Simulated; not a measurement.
# Effective band structure of In7GaP8 (In on 88 % of the Ga sites, one arrangement)

Aim: the bands of In7GaP8 (In on 88 % of the Ga sites, one arrangement) unfolded onto the small cell's zone, to see what the second element does to them. Spin–orbit coupling is left out of the bands unless a step names it.

Calculated with an electronic-structure code; DFT, LDA, plane-wave PAW, scalar-relativistic; PAW set soft_1.

The structure was built from a prototype and need not be the compound's stable phase.

### Step 1. The starting structure

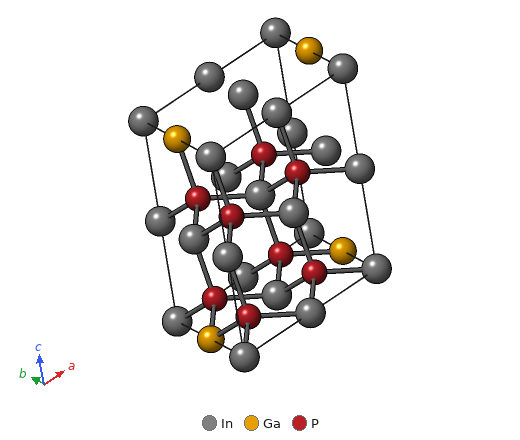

The starting structure, seen slightly off an axis (indium grey, gallium orange, phosphorus red). Bonds to atoms that aren't drawn are left out. Some periodic images of atoms are drawn too.

### Step 2. Relaxing the atoms

Atoms near a foreign or missing neighbour move off the ideal sites, so they are relaxed first.

The input, input.yaml:

```yaml
crystal:
  lattice:
    - [0.0, 5.81675, 5.81675]
    - [5.81675, 0.0, 5.81675]
    - [5.81675, 5.81675, 0.0]
  atoms:
    - { symbol: In, position: [0.0, 0.0, 0.0] }
    - { symbol: In, position: [0.0, 0.0, 0.5] }
    - { symbol: Ga, position: [0.0, 0.5, 0.0] }
    - { symbol: In, position: [0.0, 0.5, 0.5] }
    - { symbol: In, position: [0.5, 0.0, 0.0] }
    - { symbol: In, position: [0.5, 0.0, 0.5] }
    - { symbol: In, position: [0.5, 0.5, 0.0] }
    - { symbol: In, position: [0.5, 0.5, 0.5] }
    - { symbol: P, position: [0.125, 0.125, 0.125] }
    - { symbol: P, position: [0.125, 0.125, 0.625] }
    - { symbol: P, position: [0.125, 0.625, 0.125] }
    - { symbol: P, position: [0.125, 0.625, 0.625] }
    - { symbol: P, position: [0.625, 0.125, 0.125] }
    - { symbol: P, position: [0.625, 0.125, 0.625] }
    - { symbol: P, position: [0.625, 0.625, 0.125] }
    - { symbol: P, position: [0.625, 0.625, 0.625] }
kpoints:
  mp_grid: { grid: [4, 4, 4] }
scf:
  occupations: { method: fermi_dirac, width: 0.02 }
  n_extra_bands: 18
hamiltonian:
  xc: lda
  pseudopotentials: { kind: paw, paw: { folder: soft_1 }, xc_functional: pbe }
output:
  forces: true
relax:
  f_tol: 0.03
  max_steps: 40
```

Started as:

```console
$ dft run input.yaml --threads 4 --pin off --max-ram 11264MiB --backend cpu --events-out ev --progress --plain --runs-dir out
```

Numbers of over 12 decimals in the logs are rounded to 6 here.

Log:

```text
scf.n_extra_bands = 18 over 72 filled bands (N_el = 144.0): the run solves 90 bands
Engine: dft, x86_64-unknown-linux-gnu
Pseudopotentials: kind: paw
Pseudopotential: In, paw, valence charge 13, recommended cutoff 420 eV (normal), soft_1/In.paw
Pseudopotential: Ga, paw, valence charge 13, recommended cutoff 420 eV (normal), soft_1/Ga.paw
Pseudopotential: P, paw, valence charge 5, recommended cutoff 420 eV (normal), soft_1/P.paw
Functional definition: SPW92
  exchange = slater_x
  correlation = pw_c
Crystal: 16 atoms, lattice volume = 393.615 Å³
Basis set: ecut = 420 eV, 7727 PW (Γ)
Bands: 90, of which v1, the nominal top of the filled ones, is band 72 counted from 1 (71 counted from 0)
Symmetry: 24 space group operations
Space group: F-43m (ITA 216), of the structure as read, at distance tolerance 7.3e-5 Å
k-points: 8 of 64 (time reversal used)
Non-local potential: In, projectors of the file, l = 0: 2, l = 1: 2, l = 2: 2, l = 3: 1
Non-local potential: Ga, projectors of the file, l = 0: 2, l = 1: 2, l = 2: 3, l = 3: 1
Non-local potential: P, projectors of the file, l = 0: 2, l = 1: 2, l = 2: 1
PAW form: soft (Blöchl's): semilocal exchange-correlation on the pseudo side does not see the compensation charge
PAW frozen core: In, regenerated for the run's functional, and the local potential with it (the file was generated under x = pbe(κ = 0.804, μ = 0.219515), c = pbe(β = 0.066725))
PAW frozen core: Ga, regenerated for the run's functional, and the local potential with it (the file was generated under x = pbe(κ = 0.804, μ = 0.219515), c = pbe(β = 0.066725))
PAW frozen core: P, regenerated for the run's functional, and the local potential with it (the file was generated under x = pbe(κ = 0.804, μ = 0.219515), c = pbe(β = 0.066725))
PAW one-centre angular grid: In, 590 points (default); XC on 64 Gauss nodes
PAW one-centre angular grid: Ga, 590 points (default); XC on 64 Gauss nodes
PAW one-centre angular grid: P, 110 points (default); XC on 64 Gauss nodes
Initial density: superposition of atomic densities (chi_scale 0.1, normalization cell, long waves kept (reshape's long-wave potential 0.01 eV rms))
Initial wavefunctions: pseudopotential atomic-orbital guess
Functional: x = slater, c = lda
SCF iter   1: F=—  HF=-47720.468293 eV  |F-HF|=—  |Δ(HF+E_count)|=         —  Δρ=3.38e-2  dr2=6.17e0  ethr=3.10e-3  ⟨swp⟩=8.0  Hψ=3347  notcnv=0  defer=10
preconditioner: auto → Resta (q_TF=auto, 2.307 Å⁻¹)  ε∞=3.9  [insulator: Δε(μ)=0.798 eV  Ē_g=13.210 eV  σ=0.020 eV  W_gap=1.00  n_scr=64 (ndim 8)  ℏωp=22.5 eV  f_vac=0.000  D(μ)=0.00/eV (n_scr^D=0)  ε∞_Penn≈3.9]
SCF iter   2: F=—  HF=-47718.812838 eV  |F-HF|=—  |Δ(HF+E_count)|=    1.66e0  Δρ=1.78e-2  dr2=1.20e0  ethr=3.10e-3  ⟨swp⟩=2.8  Hψ=1109  notcnv=0  defer=91
SCF iter   3: F=—  HF=-47718.542999 eV  |F-HF|=—  |Δ(HF+E_count)|=   2.70e-1  Δρ=4.45e-3  dr2=9.24e-2  ethr=8.36e-4  ⟨swp⟩=2.9  Hψ=1286  notcnv=0  defer=91
SCF iter   4: F=—  HF=-47718.522458 eV  |F-HF|=—  |Δ(HF+E_count)|=   2.05e-2  Δρ=1.88e-3  dr2=1.44e-2  ethr=6.42e-5  ⟨swp⟩=3.0  Hψ=1285  notcnv=0  defer=91
SCF iter   5: F=—  HF=-47718.514067 eV  |F-HF|=—  |Δ(HF+E_count)|=   8.39e-3  Δρ=6.65e-4  dr2=2.16e-3  ethr=9.99e-6  ⟨swp⟩=2.0  Hψ=1347  notcnv=0  defer=91
SCF iter   6: F=—  HF=-47718.514608 eV  |F-HF|=—  |Δ(HF+E_count)|=   5.41e-4  Δρ=2.55e-4  dr2=2.25e-4  ethr=1.50e-6  ⟨swp⟩=2.2  Hψ=1201  notcnv=0  defer=91
SCF iter   7: F=-47718.514682 eV  HF=-47718.514683 eV  |F-HF|=8.25e-7  |Δ(HF+E_count)|=   7.54e-5  Δρ=3.18e-5  dr2=5.22e-6  ethr=1.56e-8  ⟨swp⟩=4.0  Hψ=3192  notcnv=0
SCF 1 converged in 7 iterations: F = -47718.514682 eV  dr2 = 5.22e-6
  greatest PAW one-centre occupation: 0.995 electrons in one spin orbital (limit 2), on the Ga atom at site 2 (counted from 0), in its partial waves of l = 2
relax step   1: F+E_penalty+E_count = -47718.51468210 eV  Δ(F+E_penalty+E_count) = +0.000e0 eV  max|allowed force component| = 5.870e-1 eV/Å  Δτ_max = 0.0000 Å  (7 SCF iters, dr2 threshold 2.25e-5 eV, accepted)
Initial density: handed on by an earlier stage of this run
Initial wavefunctions: those handed on with the density
iter 1 solved again at ethr=3.99e-5 eV; its pass at ethr=3.10e-3 eV (dr2=5.74e-2 eV) is discarded
SCF iter   1: F=—  HF=-47718.748542 eV  |F-HF|=—  |Δ(HF+E_count)|=         —  Δρ=3.28e-3  dr2=6.16e-2  ethr=3.99e-5  ⟨swp⟩=2.2  Hψ=2566  notcnv=0  defer=91
preconditioner: auto → Resta (q_TF=auto, 2.307 Å⁻¹)  ε∞=3.8  [insulator: Δε(μ)=0.466 eV  Ē_g=13.415 eV  σ=0.020 eV  W_gap=1.00  n_scr=64 (ndim 8)  ℏωp=22.5 eV  f_vac=0.009  D(μ)=0.00/eV (n_scr^D=0)  ε∞_Penn≈3.8]
SCF iter   2: F=—  HF=-47718.737266 eV  |F-HF|=—  |Δ(HF+E_count)|=   1.13e-2  Δρ=1.72e-3  dr2=1.09e-2  ethr=3.99e-5  ⟨swp⟩=3.0  Hψ=912  notcnv=0  defer=91
SCF iter   3: F=—  HF=-47718.735415 eV  |F-HF|=—  |Δ(HF+E_count)|=   1.85e-3  Δρ=3.97e-4  dr2=5.91e-4  ethr=7.58e-6  ⟨swp⟩=2.0  Hψ=871  notcnv=0  defer=91
SCF iter   4: F=—  HF=-47718.735387 eV  |F-HF|=—  |Δ(HF+E_count)|=   2.82e-5  Δρ=9.79e-5  dr2=4.01e-5  ethr=4.10e-7  ⟨swp⟩=2.0  Hψ=1253  notcnv=0  defer=91
SCF iter   5: F=-47718.735358 eV  HF=-47718.735367 eV  |F-HF|=8.65e-6  |Δ(HF+E_count)|=   1.98e-5  Δρ=4.24e-5  dr2=8.30e-6  ethr=1.50e-8  ⟨swp⟩=5.2  Hψ=2674  notcnv=0
SCF 2 converged in 5 iterations: F = -47718.735358 eV  dr2 = 8.30e-6
relax step   2: F+E_penalty+E_count = -47718.73535842 eV  Δ(F+E_penalty+E_count) = -2.207e-1 eV  max|allowed force component| = 7.773e-2 eV/Å  Δτ_max = 0.1190 Å  (5 SCF iters, dr2 threshold 2.15e-5 eV, accepted)
SCF iter   1: F=—  HF=-47718.739861 eV  |F-HF|=—  |Δ(HF+E_count)|=         —  Δρ=5.40e-4  dr2=1.46e-3  ethr=9.20e-6  ⟨swp⟩=4.1  Hψ=1815  notcnv=0  defer=91
preconditioner: auto → Resta (q_TF=auto, 2.307 Å⁻¹)  ε∞=3.8  [insulator: Δε(μ)=0.458 eV  Ē_g=13.417 eV  σ=0.020 eV  W_gap=1.00  n_scr=64 (ndim 8)  ℏωp=22.5 eV  f_vac=0.010  D(μ)=0.00/eV (n_scr^D=0)  ε∞_Penn≈3.8]
SCF iter   2: F=—  HF=-47718.739515 eV  |F-HF|=—  |Δ(HF+E_count)|=   3.45e-4  Δρ=3.01e-4  dr2=4.56e-4  ethr=1.01e-6  ⟨swp⟩=1.4  Hψ=846  notcnv=0  defer=91
SCF iter   3: F=—  HF=-47718.739367 eV  |F-HF|=—  |Δ(HF+E_count)|=   1.48e-4  Δρ=8.60e-5  dr2=2.79e-5  ethr=3.16e-7  ⟨swp⟩=2.0  Hψ=1205  notcnv=0  defer=91
SCF iter   4: F=—  HF=-47718.739301 eV  |F-HF|=—  |Δ(HF+E_count)|=   6.59e-5  Δρ=2.61e-5  dr2=4.55e-6  ethr=1.94e-8  ⟨swp⟩=2.0  Hψ=1204  notcnv=0  defer=91
SCF iter   5: F=—  HF=-47718.739300 eV  |F-HF|=—  |Δ(HF+E_count)|=   1.29e-6  Δρ=1.06e-5  dr2=6.37e-7  ethr=3.16e-9  ⟨swp⟩=2.0  Hψ=1203  notcnv=0  defer=91
SCF iter   6: F=-47718.739300 eV  HF=-47718.739300 eV  |F-HF|=6.22e-9  |Δ(HF+E_count)|=   2.00e-8  Δρ=2.18e-6  dr2=2.77e-8  ethr=6.94e-11  ⟨swp⟩=5.0  Hψ=2352  notcnv=0
SCF 3 converged in 6 iterations: F = -47718.739300 eV  dr2 = 2.77e-8
relax step   3: F+E_penalty+E_count = -47718.73930001 eV  Δ(F+E_penalty+E_count) = -3.942e-3 eV  max|allowed force component| = 3.881e-2 eV/Å  Δτ_max = 0.0126 Å  (6 SCF iters, accepted)
SCF iter   1: F=—  HF=-47718.739884 eV  |F-HF|=—  |Δ(HF+E_count)|=         —  Δρ=1.76e-4  dr2=1.98e-4  ethr=7.52e-7  ⟨swp⟩=3.1  Hψ=1757  notcnv=0  defer=91
preconditioner: auto → Resta (q_TF=auto, 2.307 Å⁻¹)  ε∞=3.8  [insulator: Δε(μ)=0.459 eV  Ē_g=13.416 eV  σ=0.020 eV  W_gap=1.00  n_scr=64 (ndim 8)  ℏωp=22.5 eV  f_vac=0.009  D(μ)=0.00/eV (n_scr^D=0)  ε∞_Penn≈3.8]
SCF iter   2: F=—  HF=-47718.739830 eV  |F-HF|=—  |Δ(HF+E_count)|=   5.43e-5  Δρ=8.65e-5  dr2=4.83e-5  ethr=1.37e-7  ⟨swp⟩=1.1  Hψ=833  notcnv=0  defer=91
SCF iter   3: F=—  HF=-47718.739770 eV  |F-HF|=—  |Δ(HF+E_count)|=   5.99e-5  Δρ=2.50e-5  dr2=3.82e-6  ethr=3.36e-8  ⟨swp⟩=2.0  Hψ=1205  notcnv=0  defer=91
SCF iter   4: F=—  HF=-47718.739769 eV  |F-HF|=—  |Δ(HF+E_count)|=   1.20e-6  Δρ=1.41e-5  dr2=8.35e-7  ethr=2.65e-9  ⟨swp⟩=2.0  Hψ=1205  notcnv=0  defer=91
SCF iter   5: F=-47718.739768 eV  HF=-47718.739768 eV  |F-HF|=1.65e-8  |Δ(HF+E_count)|=   6.15e-7  Δρ=3.97e-6  dr2=8.95e-8  ethr=6.94e-11  ⟨swp⟩=4.0  Hψ=3212  notcnv=0
SCF 4 converged in 5 iterations: F = -47718.739768 eV  dr2 = 8.95e-8
relax step   4: F+E_penalty+E_count = -47718.73976803 eV  Δ(F+E_penalty+E_count) = -4.680e-4 eV  max|allowed force component| = 7.262e-4 eV/Å  Δτ_max = 0.0036 Å  (5 SCF iters, accepted)
SCF converged after 5 iterations
Free energy (F): -47718.739768 eV
Harris-Foulkes:  -47718.739768 eV  (|F-HF|=1.65e-8)
Internal energy: -47718.739768 eV  (E = F + TS)
E sigma→0 (E₀):  -47718.739768 eV
Entropy (-TS):   -0.000000 eV (-0.000 meV/atom)
Fermi energy:    6.998242 eV
--- Per-component energies (eV) ---
  E_band       = -462.444381
  E_kinetic    = 2199.891277
  E_local      = -11068.626464  (includes V_loc(G=0)·N_el)
  E_nonlocal   = 2489.453947
  E_hartree    = 4763.579338
  E_xc         = -1631.834449
  E_vxc        = -1177.092369  (∫ρ·V_xc dr)
  E_paw        = -34639.207910  (= ΣΔE_a)
  E_vpaw       = -2433.231129  (= ΣTr[D̂ρ^β])
  E_aug_tail   = 0.000374  (compensation charges beyond the density's cutoff)
  E_ewald      = -9836.654917
  E_core_change = 4.659036  (= ΣΔE_core)
  E_smearing   = -0.000000  (= −TS)
  E_closure    = -0.000000  (closes the sum)
  Σ components = -47718.739768   (vs F -47718.739768, Δ=0.00e0)
--- Forces (eV/Å), atoms counted from 1 ---
  atom   1  In     0.00000000    -0.00072619     0.00000000
  atom   2  In     0.00072619    -0.00000000     0.00000000
  atom   3  Ga     0.00000000    -0.00000000     0.00000000
  atom   4  In     0.00000000    -0.00000000    -0.00072619
  atom   5  In     0.00000000    -0.00000000     0.00072619
  atom   6  In     0.00000000    -0.00000000    -0.00000000
  atom   7  In    -0.00072619    -0.00000000    -0.00000000
  atom   8  In     0.00000000     0.00072619     0.00000000
  atom   9  P      0.00050337    -0.00050337     0.00050337
  atom  10  P      0.00027832    -0.00027832    -0.00027832
  atom  11  P     -0.00050337    -0.00050337    -0.00050337
  atom  12  P      0.00050337     0.00050337    -0.00050337
  atom  13  P     -0.00027832    -0.00027832     0.00027832
  atom  14  P      0.00027832     0.00027832     0.00027832
  atom  15  P     -0.00050337     0.00050337     0.00050337
  atom  16  P     -0.00027832     0.00027832    -0.00027832
  max |Σ_I F_I| component: 3.04e-16 eV/Å
--- Relaxed structure (4 steps of the walk, 4 accepted, 0 SCFs on fresh bases) ---
  F+E_penalty+E_count = -47718.73976803 eV   max|allowed force component| = 7.262e-4 eV/Å
  atoms:
    - { symbol: In, position: [0.000372088, -0.000372088, 0.000372088] }
    - { symbol: In, position: [0.000372088, -0.000372088, 0.499628] }
    - { symbol: Ga, position: [0.0, 0.5, 0.0] }
    - { symbol: In, position: [0.000372088, 0.500372, 0.499628] }
    - { symbol: In, position: [0.499628, -0.000372088, 0.000372088] }
    - { symbol: In, position: [0.5, 0.0, 0.5] }
    - { symbol: In, position: [0.499628, 0.500372, 0.000372088] }
    - { symbol: In, position: [0.499628, 0.500372, 0.499628] }
    - { symbol: P, position: [0.119729, 0.140812, 0.119729] }
    - { symbol: P, position: [0.125109, 0.124964, 0.624964] }
    - { symbol: P, position: [0.119729, 0.619729, 0.119729] }
    - { symbol: P, position: [0.119729, 0.619729, 0.640812] }
    - { symbol: P, position: [0.624964, 0.124964, 0.125109] }
    - { symbol: P, position: [0.624964, 0.124964, 0.624964] }
    - { symbol: P, position: [0.640812, 0.619729, 0.119729] }
    - { symbol: P, position: [0.624964, 0.625109, 0.624964] }
```

It took 20 s on 4 threads of Intel Xeon Platinum 8259CL at 2.50GHz (Skylake/Cascade Lake), shared host; peak memory 1.1 GiB; 61 s of CPU time.

Step by step:

```
step  energy less that of the first step (eV)  largest force component (eV/Å)
   1                                   0.0000                          0.5870
   2                                  -0.2207                          0.0777
   3                                  -0.2246                          0.0388
   4                                  -0.2251                          0.0007
```

The run keeps the 24 symmetry operations that it works with, so distortions that break them were not tested.

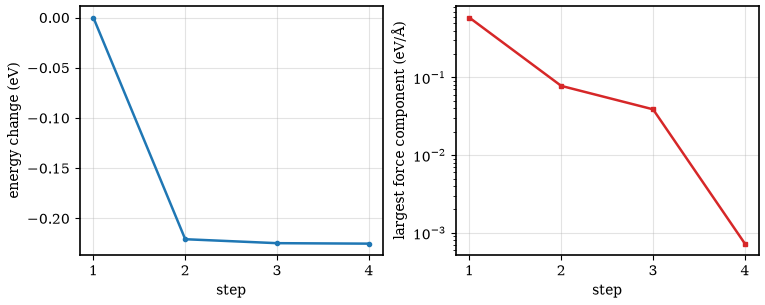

Energy and largest force along the relaxation.

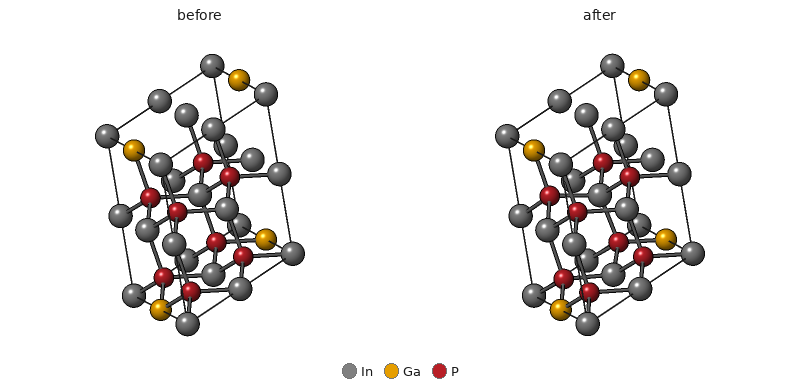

Before and after, at one scale. Bonds to atoms that aren't drawn are left out.

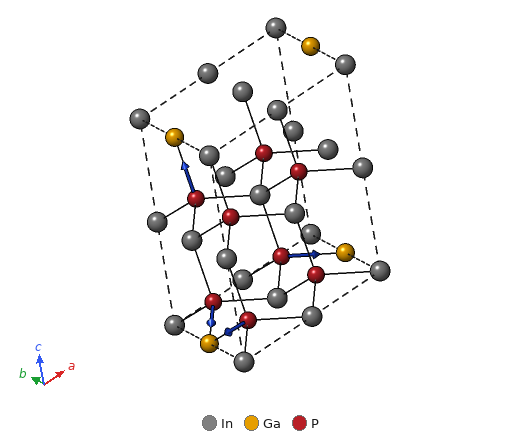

Displacements in the relaxation, exaggerated; the longest in the cell stands for 0.11 Å. Bonds to atoms that aren't drawn are left out. Some periodic images of atoms are drawn too.

The atoms that moved most (Å):

```
atom      dx      dy      dz  length
 P12   0.061   0.061  -0.061   0.106
 P15  -0.061   0.061   0.061   0.106
  P9   0.061  -0.061   0.061   0.106
 P11  -0.061  -0.061  -0.061   0.106
```

Final coordinates:

```cif
data_structure
_symmetry_space_group_name_H-M 'P 1'
_symmetry_Int_Tables_number 1
_cell_length_a 8.2261
_cell_length_b 8.2261
_cell_length_c 8.2261
_cell_angle_alpha 60.000
_cell_angle_beta 60.000
_cell_angle_gamma 60.000
_cell_volume 393.61
loop_
_atom_site_label
_atom_site_type_symbol
_atom_site_fract_x
_atom_site_fract_y
_atom_site_fract_z
_atom_site_occupancy
In1 In 0.00037 0.99963 0.00037 1
In2 In 0.00037 0.99963 0.49963 1
Ga3 Ga 0.00000 0.50000 0.00000 1
In4 In 0.00037 0.50037 0.49963 1
In5 In 0.49963 0.99963 0.00037 1
In6 In 0.50000 0.00000 0.50000 1
In7 In 0.49963 0.50037 0.00037 1
In8 In 0.49963 0.50037 0.49963 1
P9 P 0.11973 0.14081 0.11973 1
P10 P 0.12511 0.12496 0.62496 1
P11 P 0.11973 0.61973 0.11973 1
P12 P 0.11973 0.61973 0.64081 1
P13 P 0.62496 0.12496 0.12511 1
P14 P 0.62496 0.12496 0.62496 1
P15 P 0.64081 0.61973 0.11973 1
P16 P 0.62496 0.62511 0.62496 1
```

Numbers from this step:

```
free energy         : -47718.7398 eV
Fermi energy        : 6.998 eV
gap by band count   : 0.4566 eV
symmetry operations : 24
```

The relaxation ends 14 meV an atom lower, with a largest force component of 7.3e-4 eV/Å.

[end of part 1 of 3]

[Logs are printed without paths, hosts, clocks, repeated set-up lines and the standing remarks that a program may print on its own settings, such as how far it seeks lower states.]

[Hosts, paths, dates, database ids (printed as entryN), source tags and the programs' standing remarks are cut or masked in the printed files.]

[Maps of the electrostatic potential energy from the program leave out the sawtooth potential of an applied field or a dipole correction, so their vacuum need not be flat; work functions include it.]
